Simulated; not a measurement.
# Hf₂CO₂: electron bands

A single layer of Hf₂CO₂ with a hexagonal cell, 4.6 Å from its lowest to its highest nuclei, a = 3.261 Å in the plane. The plot shows bands calculated with the PBE functional (a plane-wave cutoff of 420 eV and 6 × 6 × 1 k-points). Dots are the computed points. Zero is the top of the valence band.

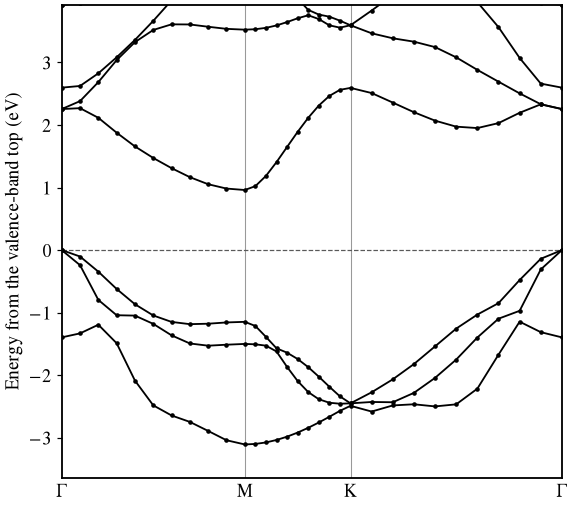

**Where on the path does the valence band peak?** At Γ.

**Where does the lowest empty state lie?** At M.

**Is the gap on this path direct, and how large is it?** Indirect, 0.96 eV; the smallest vertical gap is 2.11 eV.

PBE as a rule gives too small a gap, so the measured one is probably larger. Spin–orbit coupling is left out.

Measured cost: 6.6 s on 4 threads of Arm Neoverse V1, shared host (SCF and bands, PBE, Hf2CO2, 5 atoms, k-mesh 6×6×1, cutoff 420 eV).
